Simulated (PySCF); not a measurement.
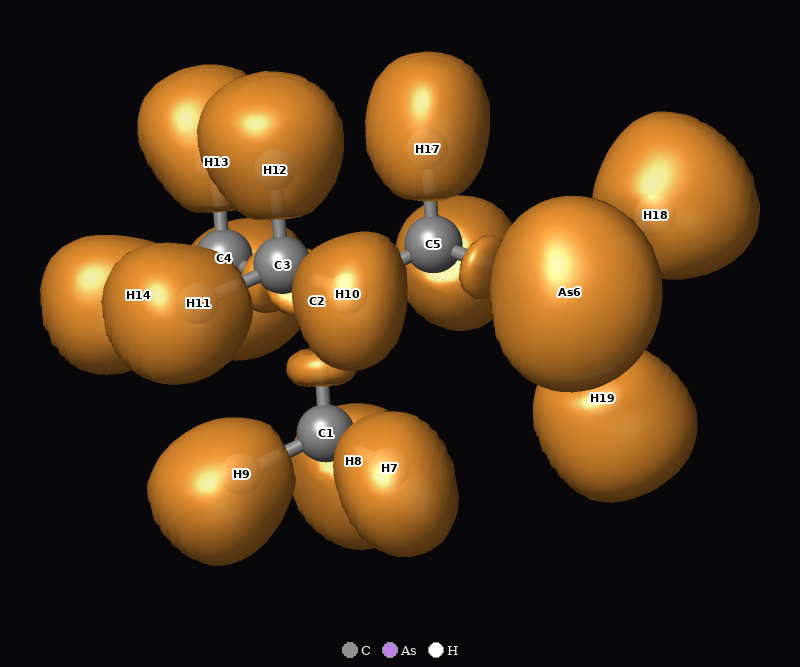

Figure. C$_{5}$H$_{13}$As (SMILES CC(C)(C)C[AsH2]). Isosurface of the electron localisation function at 0.85 (orange), seen across its widest extent. Core shells and regions of very low density are left out.

Geometry: PBE0-D3(BJ)/def2-SVP.

All numbers below come from wB97X-D/def2-SVPD, SCF density, gas phase (PySCF).

```yaml
atoms:
  - { symbol: C, position_ang: [-0.2666, -1.2813, -1.0407] }
  - { symbol: C, position_ang: [-0.5395, -0.1549, -0.0412] }
  - { symbol: C, position_ang: [-0.9178, -0.7506, 1.3169] }
  - { symbol: C, position_ang: [-1.7016, 0.7015, -0.5543] }
  - { symbol: C, position_ang: [0.6947, 0.7515, 0.0952] }
  - { symbol: As, position_ang: [2.3556, -0.1666, 0.6914] }
  - { symbol: H, position_ang: [0.5313, -1.9545, -0.6870] }
  - { symbol: H, position_ang: [0.0407, -0.8801, -2.0199] }
  - { symbol: H, position_ang: [-1.1682, -1.8947, -1.1949] }
  - { symbol: H, position_ang: [-0.1085, -1.3760, 1.7255] }
  - { symbol: H, position_ang: [-1.8172, -1.3803, 1.2303] }
  - { symbol: H, position_ang: [-1.1317, 0.0425, 2.0513] }
  - { symbol: H, position_ang: [-1.9208, 1.5298, 0.1381] }
  - { symbol: H, position_ang: [-2.6183, 0.0990, -0.6589] }
  - { symbol: H, position_ang: [-1.4708, 1.1373, -1.5394] }
  - { symbol: H, position_ang: [0.8947, 1.2686, -0.8554] }
  - { symbol: H, position_ang: [0.4985, 1.5300, 0.8509] }
  - { symbol: H, position_ang: [3.1992, 1.1044, 0.6654] }
  - { symbol: H, position_ang: [2.8343, -0.5697, -0.7006] }
```

> Describe the localisation domains.

At this value the surface marks out one region between bonded As–C atoms (shared pairs), four regions between bonded C–C atoms (shared pairs), 13 regions around hydrogen nuclei and one lobe on As, pointing away from the bonds (lone pairs).

Values along some short contacts:
C–C (1.53 Å): the ELF peaks at about 0.95 between the atoms: localised, covalent bonding. C–As (1.99 Å): the ELF peaks at about 0.95 between the atoms, as expected for a covalent bond.

The TDDFT wB97X-D/def2-SVPD run behind this (19 atoms in its input) took 95 s (wall time) on one thread (processor not recorded).
